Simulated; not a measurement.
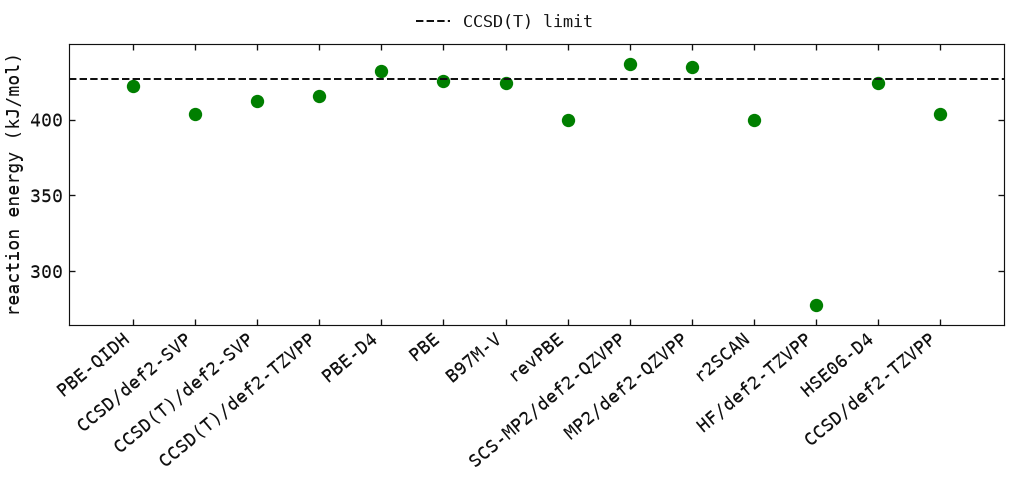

Electronic reaction energy of C₂H₉AlSi₂ (CC[SiH]1[AlH][SiH2]1) → CH₇AlSi₂ (C[SiH]1[AlH][SiH2]1) + CH₂ ([CH2]) [triplet] (SMILES in brackets) at several levels (functionals in def2-TZVPP unless a basis is named), isolated molecules at PBE0-D4 triple-zeta geometries, minima by their frequencies, no zero-point or thermal terms. The line is frozen-core CCSD(T) at the basis limit (MP2 extrapolated from triple and quadruple zeta, plus CCSD(T) less MP2 in a smaller set). PBE-QIDH holds a correlation term that converges slowly with the basis, so part of the distance to the limit is basis error. No dispersion term is added to PBE-QIDH, PBE, revPBE and r2SCAN. The distance of CCSD/def2-SVP, CCSD(T)/def2-SVP, CCSD(T)/def2-TZVPP, SCS-MP2/def2-QZVPP, MP2/def2-QZVPP and CCSD/def2-TZVPP to the limit includes basis error. The limit lies 11.1 kJ/mol from CCSD(T)/def2-TZVPP, so the line itself is uncertain by a part of that.

What do zero-point energy and temperature add?

Answer. Zero-point change −30.5 kJ/mol; at 298.15 K and 1 bar the CCSD(T) limit plus thermal terms gives an enthalpy of reaction of 402.6 and a free energy of 354.4 kJ/mol (harmonic PBE0-D4 modes, ideal gas).

Give the values.

Answer.
| level | kJ/mol | less CCSD(T) limit |
| --- | --- | --- |
| PBE-QIDH | 422.3 | −4.2 |
| CCSD/def2-SVP | 403.4 | −23.2 |
| CCSD(T)/def2-SVP | 412.1 | −14.5 |
| CCSD(T)/def2-TZVPP | 415.5 | −11.1 |
| PBE-D4 | 432.2 | 5.6 |
| PBE | 425.5 | −1.1 |
| B97M-V | 424.2 | −2.4 |
| revPBE | 399.9 | −26.7 |
| SCS-MP2/def2-QZVPP | 436.8 | 10.2 |
| MP2/def2-QZVPP | 435.0 | 8.4 |
| r2SCAN | 399.9 | −26.7 |
| HF/def2-TZVPP | 277.4 | −149.2 |
| HSE06-D4 | 423.9 | −2.7 |
| CCSD/def2-TZVPP | 404.0 | −22.6 |
| CCSD(T) limit | 426.6 | 0.0 |

Note: one conformer of each flexible molecule; other spin states of the triplet species weren't compared here.
